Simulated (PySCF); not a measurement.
**Single-point calculation, with input and output: SiO (charge +1)**

- system: SiO, charge +1, multiplicity 2, SMILES O=[Si+]
- method: UKS B3LYP-D4/def2-QZVPP (PySCF 2.14.0)

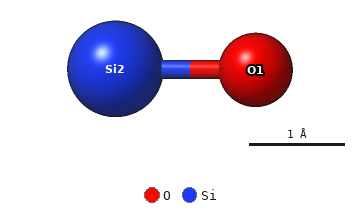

*The structure (ball-and-stick view, seen on its broad side; atoms are numbered from 1 in the order of the input).*

Bond lengths as drawn: O–Si 1.49 Å.

**Results in brief**

| quantity | value |
| --- | --- |
| outcome | converged |
| total energy | −9915.3128 eV |
| ⟨S²⟩ | 0.758 |
| SCF solution under orbital rotations | stable |
| hardware | 2 threads of Intel Xeon (Sapphire Rapids), 32 GiB of memory available, shared host |
| wall time | 22 s (CPU time 52 s) |
| peak memory | 0.84 GiB |

**Input file**
```python
import json, numpy as np
from pyscf import gto, scf, dft, mp, cc, lib
mol = gto.M(atom="""
O      0.000000     0.000000     0.000000
Si     0.000000     0.000000     1.486300
""", basis='def2-QZVPP', charge=1, spin=1, verbose=3, max_memory=4000)
def mean_field(mol):
    mf = dft.UKS(mol, xc='b3lyp')
    mf.grids.level = 3
    mf.disp = "d4"
    mf.conv_tol = 1e-9; mf.chkfile = None; mf.max_cycle = 100
    return mf
last = {}
def solved(mol):
    mf = mean_field(mol); mf.kernel(last.get('dm'))
    if not mf.converged: mf = mf.newton().run(mf.mo_coeff, mf.mo_occ).undo_soscf()
    for _ in range(2 if mol.verbose or not last else 0):   # follow an internal instability downhill
        mo, _, stable, _ = mf.stability(return_status=True)
        if stable: break
        mf.kernel(mf.make_rdm1(mo, mf.mo_occ))
        if not mf.converged: mf = mf.newton().run(mf.mo_coeff, mf.mo_occ).undo_soscf()
    assert mf.converged
    last['dm'] = mf.make_rdm1()
    return mf
out = {}
def energy(mol, gradient=False):
    mf = out['mf'] = solved(mol)
    e = mf.e_tot
    out.update(e=e, ref=mf.e_tot)
    if not gradient: return e
    return e, mf.nuc_grad_method().kernel()
print('Total energy: %.8f Eh' % energy(mol))
mf = out.pop('mf')
out['s2'] = mf.spin_square()[0]
out['dipole'] = mf.dip_moment(unit='Debye').tolist()
out['x'] = mol.atom_coords(unit='angstrom').tolist()
json.dump(out, open('result.json', 'w'))
```

Launch command:
```bash
OMP_NUM_THREADS=2 python input.py
```

**What the program printed**
```
WARN: HOMO -0.317658122056642 >= LUMO -0.317658122056656
converged SCF energy = -364.381023221266  <S^2> = 0.75815794  2S+1 = 2.0081414
<class 'pyscf.dft.uks.UKS'> wavefunction is stable in the internal stability analysis
Total energy: -364.38102322 Eh
WARN: System has nonzero charge 1; the dipole moment is origin-dependent.
Location of origin: [0. 0. 0.]
Dipole moment(X, Y, Z, Debye):  0.00000,  0.00000,  8.91729
```
